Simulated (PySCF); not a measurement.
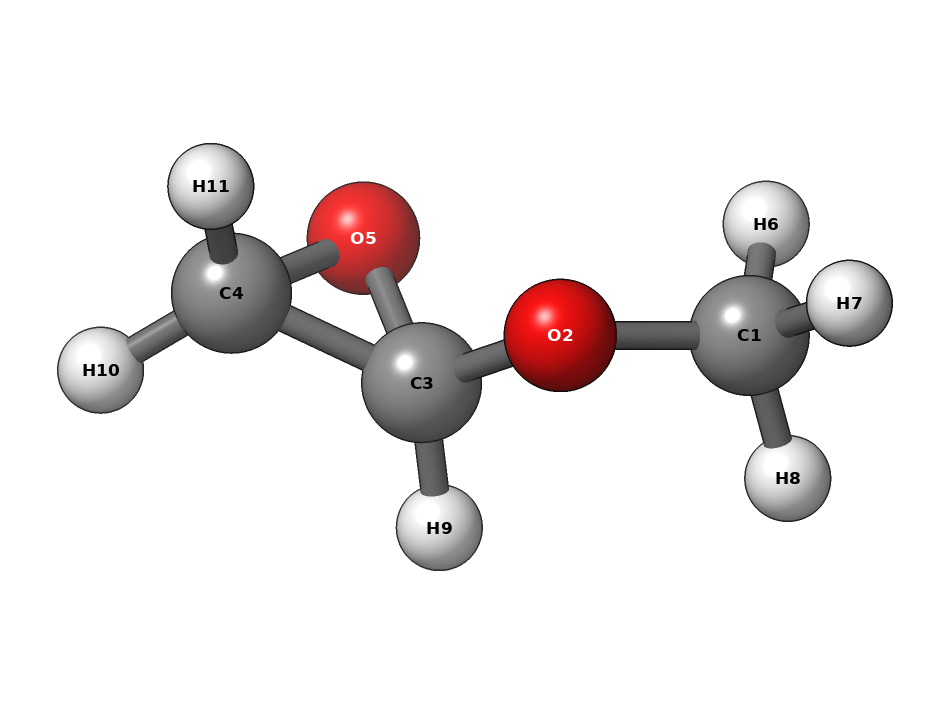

Atoms carry their numbers in the input. The computed structure is the end point of a PBE0-D3(BJ)/def2-SVP optimisation. No frequency run is at hand to confirm it as a minimum.

Give the bond lengths.

```
  bond  length (Å)   order
 C1–O2       1.405  single
 C1–H6       1.104  single
 C1–H7       1.098  single
 C1–H8       1.106  single
 O2–C3       1.362  single
 C3–C4       1.454  single
 C3–O5       1.401  single
 C3–H9       1.103  single
 C4–O5       1.421  single
C4–H10       1.097  single
C4–H11       1.097  single
```

Time and hardware: the PBE0-D3(BJ)/def2-SVP geometry optimisation behind this (11 atoms in its input) needed 14 s (wall time) on one thread (processor not recorded).
